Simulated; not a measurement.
# Layer-resolved density of states of CO/Ag(100)

The density of states of CO/Ag(100), projected onto the atoms of each layer (PBEsol, 5 × 5 k-points in the plane). Symbols along the top name the layers, the dashed line is the Fermi level. The brightest or darkest 1 % of values share one colour.

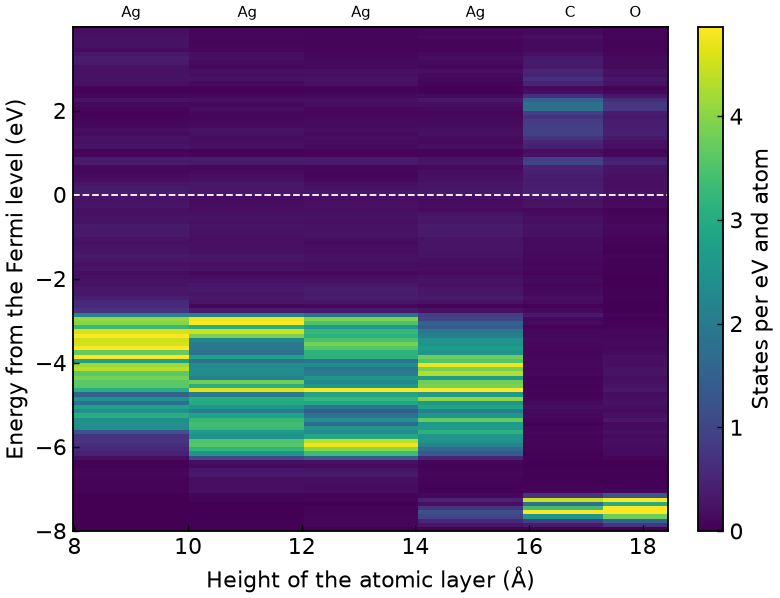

Within 1 eV of the Fermi level the C layer at 16.7 Å has the most states, 0.34 per eV and atom, and the O layer at 17.9 Å the fewest, 0.17. There is one CO to 16.7 Å² of surface. CO sits on the upper face alone, at bridge sites; whether it would rather sit elsewhere isn't told here. The lower face is bare.

Values given without a source come from calculations.

Cost of the run (relaxation of atoms and DOS, PBEsol, Ag8CO, 20 atoms, k-mesh 5×5×1, cutoff 420 eV): 3.4 min of wall time on 4 threads of Arm Neoverse V1, shared host.
